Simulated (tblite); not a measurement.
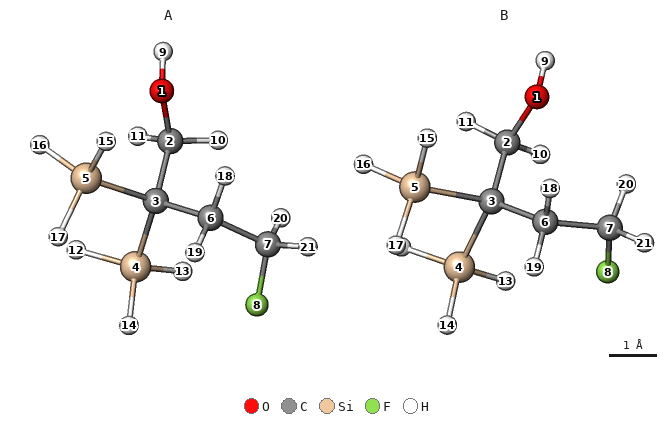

Two geometries of C4H13FOSi2, drawn at one scale. One is the start of a relaxation, the other its converged end. Style: ball-and-stick. Shown face on.

Computed with GFN2-xTB geometry optimisation, gas phase (tblite). 

**Which geometry has the lower energy?**

Structure A is the relaxed one. The energy falls by 38.5 kJ/mol in 138 geometry steps. The largest move after the best rigid fit is that of H9, 1.03 Å. By element the largest moves are H 1.03 Å, F 0.91 Å, O 0.86 Å, C 0.38 Å, Si 0.28 Å. Near-neighbour distances that change, for instance: O1–Si5 3.416 → 2.651 Å, C3–Si5 1.968 → 1.922 Å, Si4–H14 1.495 → 1.457 Å, C2–C3 1.557 → 1.521 Å. Among the angles between lasting bonds that change: Si4–C3–Si5 97.6° → 112.4°, C2–C3–Si5 110.4° → 103.7°, C3–Si4–H12 111.1° → 107.2°. Among other motions, groups turn about C2–C3 by about 30°, C3–C6 by about 20°.

Cost: the GFN2-xTB geometry optimisation behind this (21 atoms in its input) took 2 s on one thread of Arm Neoverse N1, with a peak memory of 0.18 GiB. The host was shared, so the time is rough.
